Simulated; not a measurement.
# Breaking a chain at one bond: linear Au chain

Runs of a linear Au chain, by PBE; each point is a run of its own. Spin–orbit coupling is left out. Both spins are treated alike. The vertical scale is logarithmic.

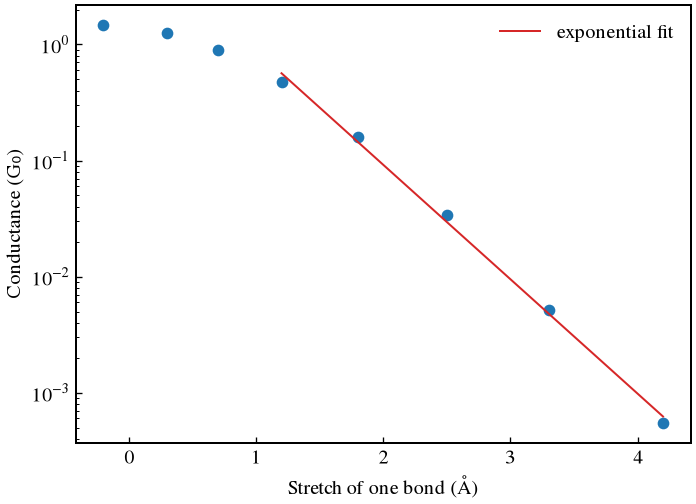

With the bond near its usual length the chain conducts 1.47 G₀; stretched by 4.2 Å it has 0.00055 G₀ left. Beyond 0.9 Å of stretch the conductance falls by a factor e for every 0.44 Å, which is a decay of β = 2.27 per Å. Single conductances are uncertain: the largest of the program's own error estimates, for the leads' distance from neutral, reaches 36 %, and others add to it.

| Stretch of one bond (Å) | Conductance (G₀) |
| --- | --- |
| −0.2 | 1.5 |
| 0.3 | 1.3 |
| 0.7 | 0.90 |
| 1.2 | 0.47 |
| 1.8 | 0.16 |
| 2.5 | 0.034 |
| 3.3 | 0.0051 |
| 4.2 | 0.00055 |

Unless a measurement is named, the values are calculated.

Measured cost of this study's runs, whether or not they are used above (SCF, transmission and DOS, PBE, Au, 12 atoms, k-mesh 1×1×4, cutoff 420 eV): 8 runs, 65 s to 2.1 min each, on 4 threads of AMD EPYC 7R13 (Zen 3), shared host.
